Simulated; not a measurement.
```xyz
9

N     1.7012    1.0184   -1.6406
C     0.8317    1.0242   -0.7964
Si   -0.1095    1.2601    0.7491
Si   -0.6325   -1.0428    0.9696
H     1.7266    0.5455   -2.5510
H    -1.3304    1.8939    0.0967
H    -1.5061   -1.6214   -0.1153
H     0.6572   -1.8222    1.0040
H    -1.3381   -1.2558    2.2840
```

All numbers below come from an electronic-structure code, RKS PBE-D4/def2-SVP.

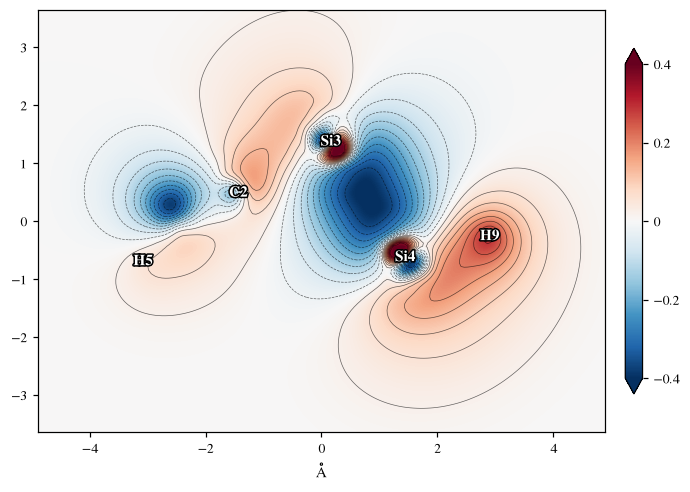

CH₅NSi₂ (SMILES N=C=[SiH][SiH3]). The HOMO−1 on the plane of atoms C2, Si3 and Si4 (values in Å⁻³ᐟ²; the overall sign is arbitrary).

> Where does this orbital lie, and at what energy?

By Hirshfeld shares it lies mainly on Si3 (about 35 %), Si4 (about 30 %), H6 (about 15 %) and N1 (about 5 %). Its energy is −7.07 eV.

Time and hardware: the PBE-D4/def2-SVP relaxation behind this (9 atoms in its input) took 49 s on one thread (processor not recorded). The program was a development build.
